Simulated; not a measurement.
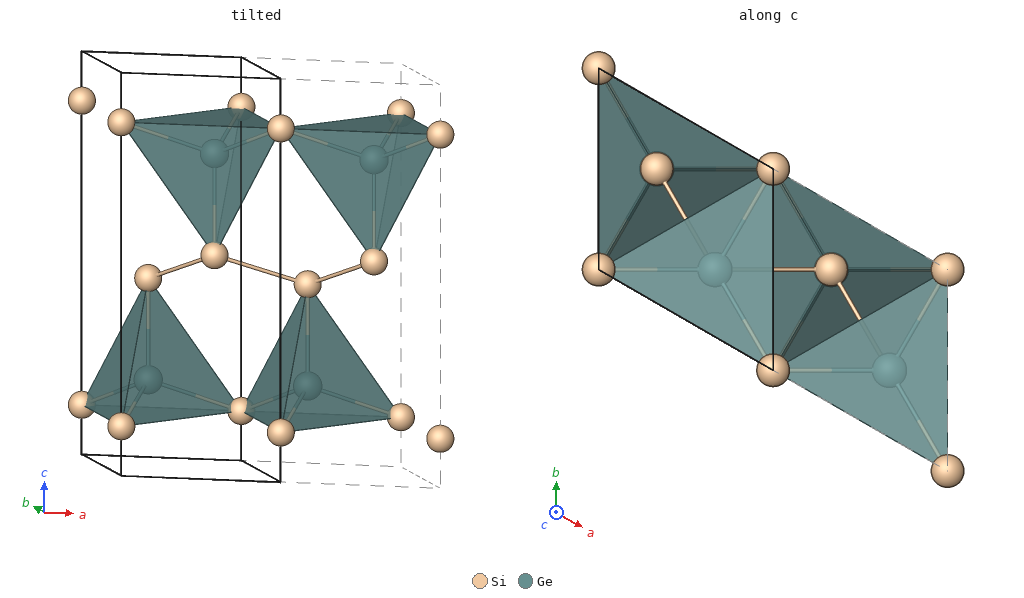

Drawn in the polyhedral manner and seen slightly off an axis and along the c axis. The picture spans 2×1×1 cells, one conventional unit cell being drawn with solid lines.

Si2Ge, space group P-3m1 (No. 164), a = 3.90 Å, b = 3.90 Å, c = 9.54 Å, α = 90.00°, β = 90.00°, γ = 120.00°.

Computed with difference of finished runs, DFT, PBE0, plane waves, PAW. Settings: a 420 eV plane-wave basis.

> Does it come out as a metal, or with a gap?

A semiconductor at this level, with a gap of 1.71 eV.

The starting point was a structure type filled with these elements by a generator (whether the compound takes this form wasn't checked). Earlier steps of the study, as a rule a relaxation of our own, may have changed the cell and positions, so they can lie some per cent off the listed ones. It went into a calculation with the program.
